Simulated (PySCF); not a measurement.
**Run report: BF3, polarizability calculation**

- system: BF3, SMILES FB(F)F
- method: LC-wPBE/LANL2DZ, RKS (PySCF 2.14.0)

The geometry comes from this level: GFN2-xTB.

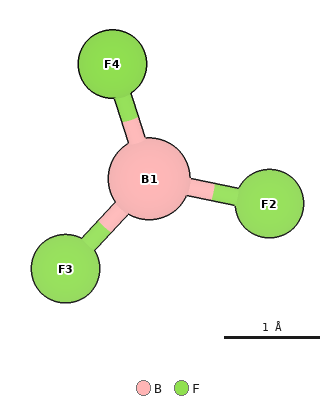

Fig. 1: The structure as given in the input (ball-and-stick view, seen at a tilt; atoms are numbered from 1 in the order of the input). Bond lengths as drawn: B–F 1.30 Å.

## Input file (calc.py)
```python
import numpy
from pyscf import gto, dft
from pyscf.prop.polarizability import rks

mol = gto.M(
    atom=[
    ('B', (0.000110, 0.000040, -0.000210)),
    ('F', (1.300290, -0.027650, 0.013460)),
    ('F', (-0.626240, 1.139760, -0.017260)),
    ('F', (-0.674160, -1.112140, 0.004010)),
],
    spin=0,
    basis='lanl2dz',
    max_memory=1860,
    verbose=3,
)

calc0 = dft.RKS(mol, xc='lc_wpbe')
calc0.kernel()

e_final = calc0.e_tot
print('E(%s) = %.9f' % ('LC-WPBE', e_final))
pol = rks.Polarizability(calc0)
alpha = pol.polarizability()
print('isotropic polarizability %.4f bohr^3' % (numpy.trace(alpha) / 3))
alpha_w = pol.polarizability_with_freq(freq=0.0656)
```

Hardware: 1 thread of Arm Neoverse V1, 24 GiB of memory available, shared host.

Run as:
```bash
OMP_NUM_THREADS=1 python calc.py
```

## What the program printed
```
converged SCF energy = -324.352873598928
E(LC-WPBE) = -324.352873599
isotropic polarizability 10.0526 bohr^3
```

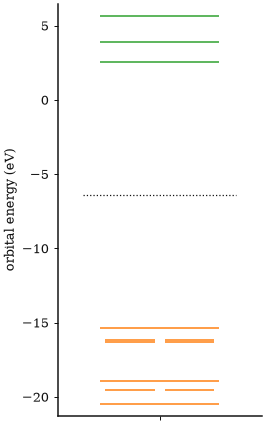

Fig. 2: Orbital energies near the frontier; the dotted line parts filled from empty levels, and levels within 0.02 eV of each other stand side by side. Highest filled −15.37 eV, lowest empty 2.55 eV, 17.92 eV apart.

## Key numbers

```tsv
quantity	value
outcome	converged
total energy	−324.352874 hartree
basis functions	36
HOMO	−15.37 eV
LUMO	2.55 eV
dipole moment	0.00 D
wall time	31 s
peak memory	0.22 GiB
```
